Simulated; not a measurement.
# How the atoms of CdH₂ vibrate

CdH₂ in the trigonal space group P3̄m1. Drawn are two of the zone-centre modes. The arrows give direction and relative size of each atom's displacement. Modes computed with PBE by linear response (a plane-wave cutoff of 420 eV and 9 × 9 × 6 k-points).

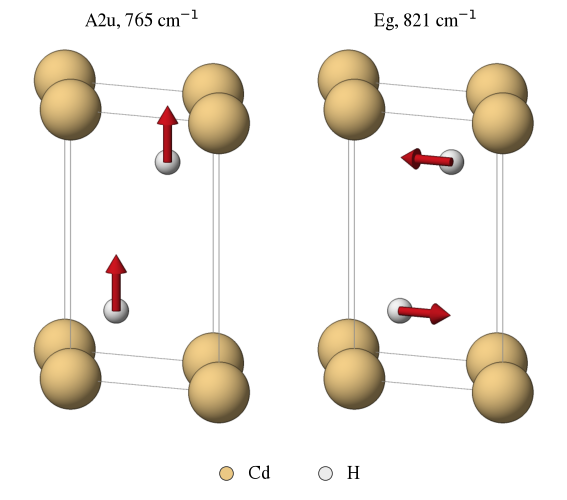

- The A2u mode at 765 cm⁻¹: the Cd atom stays at rest and the H atoms move.
- The Eg mode at 821 cm⁻¹ is twofold, so the motion can also point elsewhere; in it the Cd atom stays at rest and the H atoms move. It absorbs no infrared light.

The structure was drawn up for calculations; no measured crystal of this kind stands behind it. Its layers are held together partly by dispersion forces, which PBE leaves out, so spacings and soft modes between them are uncertain.

Measured cost: 46 s on 4 threads of Arm Neoverse V1, shared host (DFPT phonons, PBE, CdH2, 3 atoms, k-mesh 9×9×6, cutoff 420 eV).
